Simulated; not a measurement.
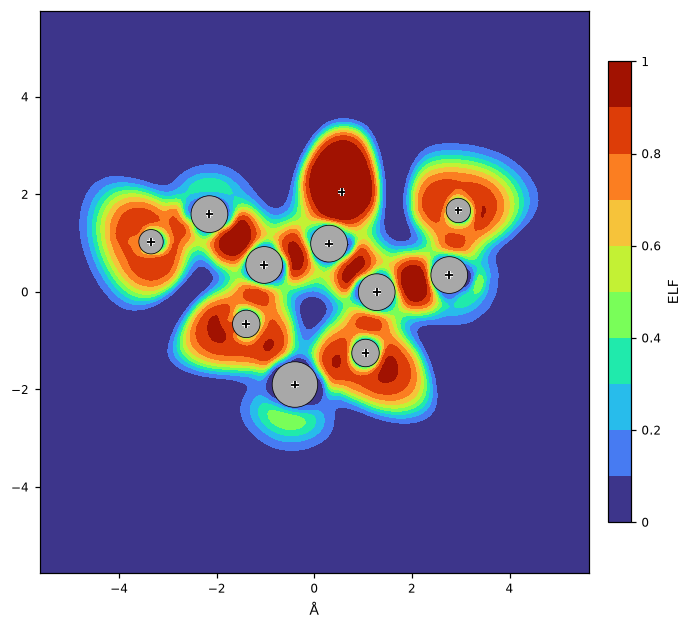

The electron localisation function on a plane through atoms (crosses mark nuclei in the plane; grey discs cover the cores).

Theory: RKS PBE0-D4/def2-TZVP.

Candidates:
A. C7H5MoNO2S
B. C6H16OSn
C. C7H7BF6O2

Question: Which system is this?

Answer: Candidate C: C7H7BF6O2 on the plane of atoms B1, O22 and C17, which holds B, O, C, F and H. C–O (1.26 Å): the ELF peaks at about 0.85 between the atoms (a polar covalent bond). C–F (1.32 Å): the ELF peaks at about 0.85 between the atoms: a polar covalent bond.

Time and hardware: 3 timed runs behind this (PBE0-D4/def2-TZVP single point) took 2.7 to 8 s of wall time each, on one NVIDIA H100 GPU, with 2 threads of AMD EPYC 7R13. Shared hosts and GPUs; development build.
